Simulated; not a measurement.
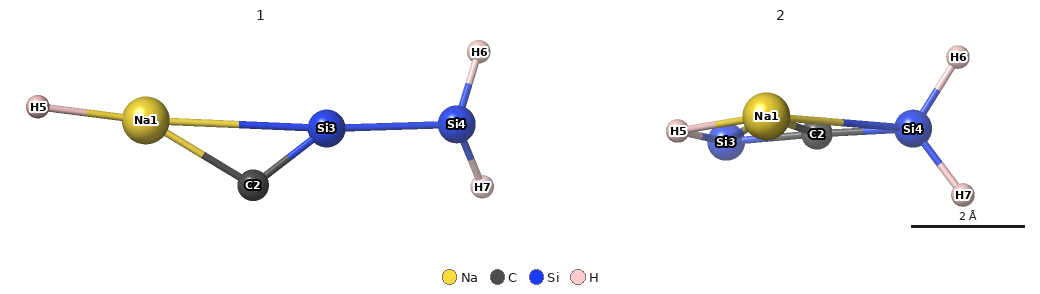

Two geometries of CH3NaSi2, drawn at one scale. One is the start of a relaxation, the other its converged end. Style: ball-and-stick. Shown at a tilt.

Level of theory: RKS PBE-D4/def2-SVP. (force threshold 0.03 eV/Å; at most 250 steps)

Q: Which geometry has the lower energy?

A: Structure 2 is the relaxed one. After 35 accepted moves (36 points after the start) the energy has fallen by 5.111 eV. The largest force component goes from 2.7 to 0.011 eV/Å. The line search rejected the trial step at point 32 of the run, counted from 0. Si3 moves most after the best rigid fit: 2.50 Å. By element the largest moves are Si 2.50 Å, H 2.26 Å, Na 2.19 Å, C 1.46 Å. Some distances before and after: Si3–H5 5.202 → 1.614 Å, Na1–Si4 5.568 → 3.276 Å, C2–Si4 3.822 → 1.724 Å, Si3–Si4 2.332 → 3.453 Å. New bonds form: C2–Si4 (3.82 → 1.72 Å). Bonds break: Si3–Si4 (2.33 → 3.45 Å). Among the angles between lasting bonds that change: Si3–Na1–H5 173.6° → 32.0°, C2–Na1–H5 154.8° → 68.4°, Na1–C2–Si3 111.2° → 91.4°. Among other motions, torsion angles change about Na1–C2 by about 170°. Cost: 72 s on 2 threads of Arm Neoverse V1, with other jobs on the host.
